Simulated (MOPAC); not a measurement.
**C6H12 (SMILES C/C=C(\C)CC) at PM7**

What is the vertical ionisation energy of C6H12 at PM7? 

The results are computed with MOPAC 23.2.5.

5 further runs of the same task are left out: 5 set aside as unsound or not needed.

## 1. The system as given

C6H12 has 18 atoms, charge 0, and is taken as a singlet. SMILES: `C/C=C(\C)CC`. The shape was relaxed beforehand at PM7. This is one conformer, not always the lowest.

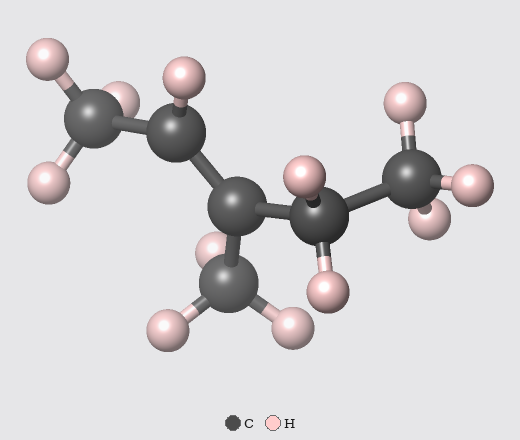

The structure, seen from a chosen angle (carbon dark grey, hydrogen pink).

## 2. The harmonic vibrations at PM7

Input file run.mop:

```
FORCE THERMO(298,398,100) PM7 AUX(PRECISION=6) THREADS=1
C6H12 charge 0

C      2.138019 +1     0.340774 +1     1.231337 +1
C      0.938869 +1     0.818987 +1     0.488870 +1
C      0.171073 +1     0.027951 +1    -0.273291 +1
C      0.447297 +1    -1.426055 +1    -0.466084 +1
C     -1.029671 +1     0.572470 +1    -0.991809 +1
C     -2.305312 +1     0.264522 +1    -0.202227 +1
H      2.834615 +1    -0.197723 +1     0.572720 +1
H      1.855760 +1    -0.350742 +1     2.039066 +1
H      2.697435 +1     1.165601 +1     1.690222 +1
H      0.714134 +1     1.875921 +1     0.609726 +1
H     -0.393925 +1    -1.958466 +1    -0.927477 +1
H      0.660921 +1    -1.927270 +1     0.488824 +1
H      1.323892 +1    -1.574902 +1    -1.113557 +1
H     -1.098051 +1     0.141712 +1    -2.010860 +1
H     -0.938948 +1     1.666797 +1    -1.144102 +1
H     -3.192339 +1     0.654547 +1    -0.711765 +1
H     -2.268028 +1     0.713518 +1     0.797442 +1
H     -2.441864 +1    -0.814604 +1    -0.069251 +1
```

The run is started by

```
$ mopac run.mop
```

run.out:

```text
MOPAC v23.2.5
PM7 CALCULATION RESULTS
[...]
           Empirical Formula: C6 H12  =    18 atoms
      MOLECULAR POINT GROUP   :   C1
[...]
 DIPOLE           X         Y         Z       TOTAL
 POINT-CHG.     0.015     0.416     0.051     0.419
 HYBRID        -0.099     0.111     0.046     0.156
 SUM           -0.085     0.527     0.097     0.542
          GRADIENT NORM =   0.02122
[...]
          ZERO POINT ENERGY      95.512 KCAL/MOL
[...]
 FREQUENCY            45.21         C  5 -- C  6         +13.8% (999.0%)      0.0%
[...]
 FREQUENCY            65.45         C  1 -- H  8         +25.6% (786.2%)      0.1%
[...]
 FREQUENCY          2760.18         C  2 -- H 10         +88.5% ( 94.7%)     99.9%
[...]
 FREQUENCY          2778.33         C  4 -- H 11         +34.4% ( 56.3%)     96.2%
[...]
 FREQUENCY          2779.69         C  1 -- H  9         +31.2% ( 53.8%)     95.8%
[...]
 FREQUENCY          2782.28         C  6 -- H 18         +32.8% ( 55.0%)     95.7%
[...]
   TEMP. (K)   PARTITION FUNCTION   H.O.F.    ENTHALPY  HEAT CAPACITY ENTROPY
                                   KCAL/MOL   CAL/MOLE    CAL/K/MOL  CAL/K/MOL
 298.00  VIB.     0.5941D+03                  3656.8800    22.8416    24.9638
         ROT.     0.1813D+06                   888.2803     2.9808    27.0419
         INT.     0.1077D+09                  4545.1603    25.8224    52.0057
         TRA.     0.7464D+27                  1480.4672     4.9680    39.2018
         TOT.                      -18.052    6025.6275    30.7904    91.2075
 298.00  VIB.     0.5941D+03                  3656.8800    22.8416    24.9638
         ROT.     0.1813D+06                   888.2803     2.9808    27.0419
[...]
           FORCE CONSTANT IN CARTESIAN COORDINATES (Millidynes/A)
    ATOM   CHEMICAL       X               Y               Z
   NUMBER   SYMBOL  FORCE CONSTANT  FORCE CONSTANT  FORCE CONSTANT
      1       C        7.620861        6.450050        5.980190
      2       C       10.444070       11.864277        2.466021
      3       C       10.446889       13.231361        2.923376
      4       C        6.570131        7.401876        6.008989
      5       C        7.456848        6.680030        6.758880
      6       C        6.483677        6.341460        6.754769
      7       H        1.283049        1.674049        2.436556
      8       H        1.249578        1.004901        3.110483
      9       H        1.328704        3.519014        0.602933
     10       H        1.521790        3.715361        0.360706
[...]
 * JOB ENDED NORMALLY *
[...]
```

Run time: 0.22 s. Hardware: 1 thread of Intel Xeon 6975P-C (Granite Rapids), shared host.

## 3. The doublet cation: a single-point energy at PM7

Input file c6h12.mop:

```
PM7 1SCF CHARGE=1 DISP DOUBLET THREADS=1 AUX(PRECISION=6)
C6H12

C      2.138019 1     0.340774 1     1.231337 1
C      0.938869 1     0.818987 1     0.488870 1
C      0.171073 1     0.027951 1    -0.273291 1
C      0.447297 1    -1.426055 1    -0.466084 1
C     -1.029671 1     0.572470 1    -0.991809 1
C     -2.305312 1     0.264522 1    -0.202227 1
H      2.834615 1    -0.197723 1     0.572720 1
H      1.855760 1    -0.350742 1     2.039066 1
H      2.697435 1     1.165601 1     1.690222 1
H      0.714134 1     1.875921 1     0.609726 1
H     -0.393925 1    -1.958466 1    -0.927477 1
H      0.660921 1    -1.927270 1     0.488824 1
H      1.323892 1    -1.574902 1    -1.113557 1
H     -1.098051 1     0.141712 1    -2.010860 1
H     -0.938948 1     1.666797 1    -1.144102 1
H     -3.192339 1     0.654547 1    -0.711765 1
H     -2.268028 1     0.713518 1     0.797442 1
H     -2.441864 1    -0.814604 1    -0.069251 1
```

The run is started by

```
$ mopac c6h12.mop
```

c6h12.out:

```text
MOPAC v23.2.5
PM7 CALCULATION RESULTS
[...]
           Empirical Formula: C6 H12  =    18 atoms
      MOLECULAR POINT GROUP   :   C1
[...]
     SCF FIELD WAS ACHIEVED
[...]
                              SUM =        183.61981 KCAL/MOL = FINAL HEAT OF FORMATION
          TOTAL ENERGY            =       -890.54384 EV
          ELECTRONIC ENERGY       =      -4121.91751 EV
          CORE-CORE REPULSION     =       3231.37367 EV
          COSMO AREA              =        145.87 SQUARE ANGSTROMS
          COSMO VOLUME            =        138.52 CUBIC ANGSTROMS
          IONIZATION POTENTIAL    =         15.964552 EV
          ALPHA SOMO LUMO (EV)    =        -15.965 -5.800
          BETA  SOMO LUMO (EV)    =        -16.556 -8.258
          NO. OF ALPHA ELECTRONS  =         18
          NO. OF BETA  ELECTRONS  =         17
          MOLECULAR WEIGHT        =         84.1608         POINT GROUP:  C1
[...]
                             CARTESIAN COORDINATES
   1    C        2.138019000     0.340774000     1.231337000
   2    C        0.938869000     0.818987000     0.488870000
   3    C        0.171073000     0.027951000    -0.273291000
   4    C        0.447297000    -1.426055000    -0.466084000
   5    C       -1.029671000     0.572470000    -0.991809000
   6    C       -2.305312000     0.264522000    -0.202227000
   7    H        2.834615000    -0.197723000     0.572720000
   8    H        1.855760000    -0.350742000     2.039066000
   9    H        2.697435000     1.165601000     1.690222000
  10    H        0.714134000     1.875921000     0.609726000
  11    H       -0.393925000    -1.958466000    -0.927477000
  12    H        0.660921000    -1.927270000     0.488824000
  13    H        1.323892000    -1.574902000    -1.113557000
[...]
              NET ATOMIC CHARGES AND DIPOLE CONTRIBUTIONS
  ATOM NO.   TYPE          CHARGE      No. of ELECS.   s-Pop       p-Pop
    1          C          -0.475201        4.4752     1.05769     3.41751
    2          C           0.057808        3.9422     1.14139     2.80080
    3          C           0.272681        3.7273     1.13984     2.58748
    4          C          -0.496281        4.4963     1.06085     3.43543
    5          C          -0.329607        4.3296     1.06647     3.26313
    6          C          -0.406457        4.4065     1.05292     3.35354
    7          H           0.211680        0.7883     0.78832
    8          H           0.219926        0.7801     0.78007
    9          H           0.207358        0.7926     0.79264
   10          H           0.195151        0.8048     0.80485
   11          H           0.208296        0.7917     0.79170
   12          H           0.207275        0.7927     0.79272
[...]
 DIPOLE           X         Y         Z       TOTAL
 POINT-CHG.     1.784    -0.000     0.464     1.843
 HYBRID         0.219    -0.009     0.005     0.219
 SUM            2.002    -0.009     0.469     2.057
[...]
                    (S**2)  =    0.751510
[...]
 * JOB ENDED NORMALLY *
[...]
```

Wall time 0.04 s (1 thread of Intel Xeon 6975P-C (Granite Rapids), shared host).

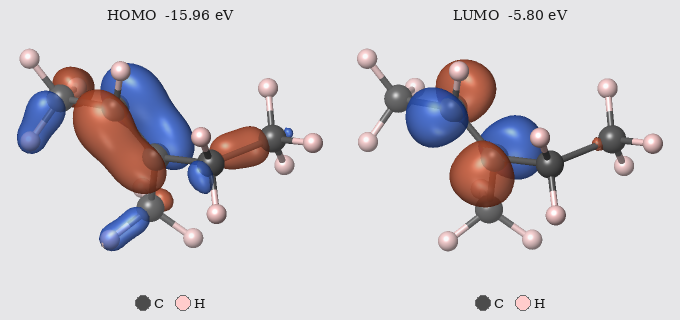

Frontier orbitals of this run (spin up), surfaces at ±0.2 Å^-3/2.

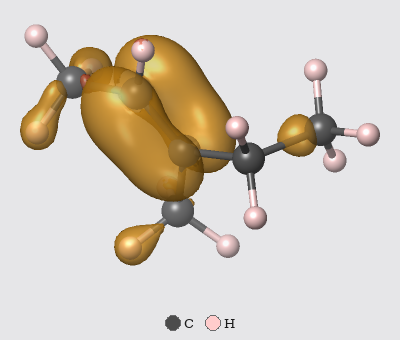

Spin density, surfaces at ±0.03 e/Å³.

## 4. Summary of results

Level: PM7.

| quantity | value |
| --- | --- |
| run 2, PM7: heat of formation | -18.1 kcal/mol |
| run 2, PM7: lowest harmonic wavenumber | 45 cm⁻¹ |
| run 2, PM7: highest harmonic wavenumber | 2782 cm⁻¹ |
| run 2, PM7: zero-point energy | 399.6 kJ/mol |
| doublet cation: total energy | -32.72688 Eh |
| doublet cation: HOMO energy (over α and β) | -15.96 eV |
| doublet cation: LUMO energy (over α and β) | -8.26 eV |
| doublet cation: dispersion energy | -5.24 kJ/mol |
| doublet cation: heat of formation | 183.6 kcal/mol |
| doublet cation: ⟨S²⟩ | 0.752 |
| vertical ionisation energy (to the doublet cation) | 8.745 eV |

What this shows: The vertical ionisation energy comes to 8.75 eV (202 kcal/mol). All 48 modes (run 2, PM7) are real, so the shape is a minimum at this level.
